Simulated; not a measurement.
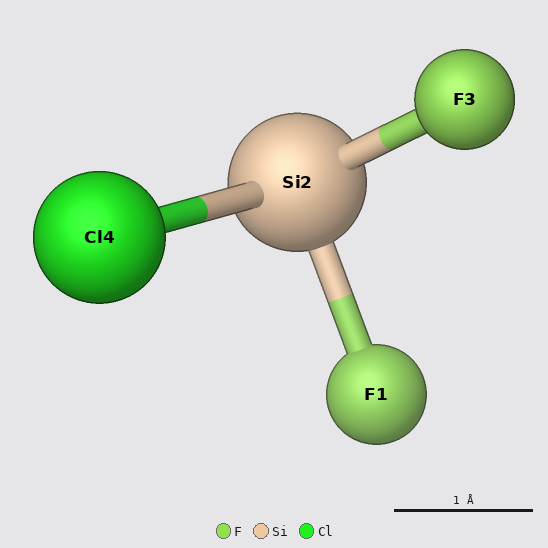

Atoms carry their numbers in the input. The species has charge −1 and is a spin singlet. The computed structure is the end point of a PBE0-D4/def2-TZVPD optimisation. No frequency run is at hand to confirm it as a minimum.

Estimate the angles F1–Si2–F3, F1–Si2–Cl4.

```tsv
angle	degrees
F1–Si2–F3	97.2
F1–Si2–Cl4	96.4
```

The PBE0-D4/def2-TZVPD run behind this (4 atoms in its input) took 24 s on 2 threads of Arm Neoverse V1. The host was shared, and the program was a development build.
